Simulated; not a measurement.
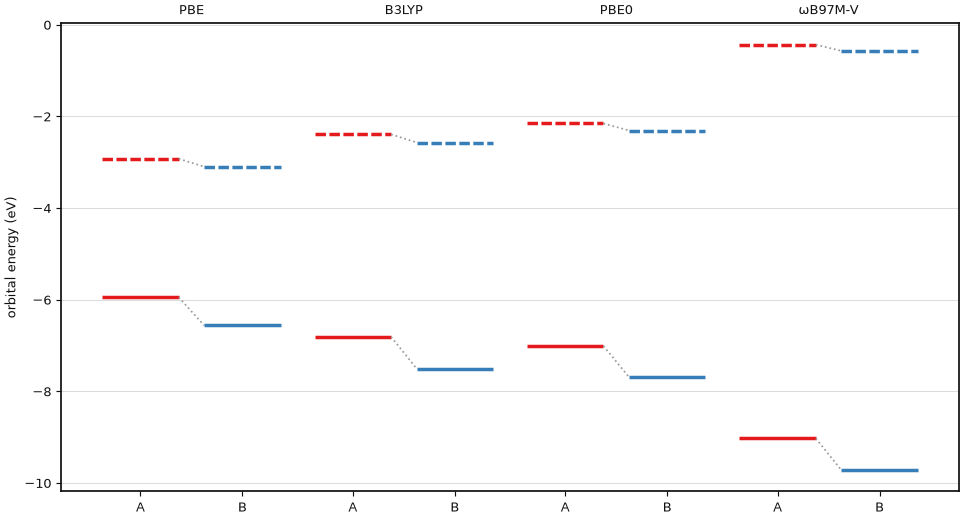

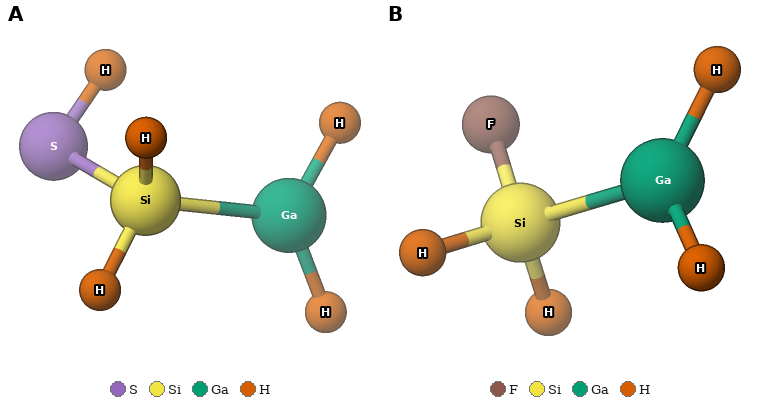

One change: A, GaSiH₅S (SMILES S[SiH2][GaH2]), becomes B, GaSiH₄F (SMILES F[SiH2][GaH2]). SH on Si is replaced by F. HOMO (solid) and LUMO (dashed) computed in def2-TZVPP at PBE0-D4/def2-TZVP geometries, both minima by their frequencies, gas phase.

Q: What does the change do to HOMO and LUMO?

A: PBE: the HOMO falls by 0.62 eV, the LUMO falls by 0.18 eV, and the separation goes from 3.02 to 3.46 eV. B3LYP: the HOMO falls by 0.69 eV, the LUMO falls by 0.18 eV, and the separation goes from 4.42 to 4.93 eV. PBE0: the HOMO falls by 0.68 eV, the LUMO falls by 0.15 eV, and the separation goes from 4.86 to 5.38 eV. ωB97M-V: the HOMO falls by 0.69 eV, the LUMO falls by 0.13 eV, and the separation goes from 8.59 to 9.15 eV.

Q: Do the functionals agree on the effect?

A: They agree on the direction for both levels; the HOMO shift lies between −0.69 and −0.62 eV and the LUMO shift between −0.18 and −0.13 eV, while the separations themselves differ by up to 5.7 eV between functionals.
